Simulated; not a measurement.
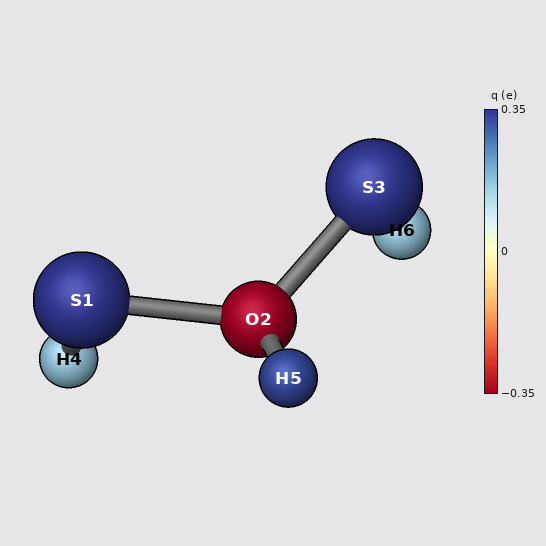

Atoms are coloured by their Mulliken charges. Charge +1, singlet. The geometry was computed by an optimisation with PBE-D4/def2-SVP. No frequency run is at hand to confirm it as a minimum. Level of theory: RKS PBE-D4/def2-SVP.

List the Mulliken charges.

```tsv
atom	value (e)
S1	0.35
O2	−0.35
S3	0.35
H4	0.16
H5	0.33
H6	0.16
```

Mulliken values depend strongly on the basis set and can even reverse the polarity of a bond.

Run time: the run behind this (6 atoms in its input) took 6.5 s on 2 threads of Arm Neoverse V2. The host was shared with other jobs. The program was a development build.
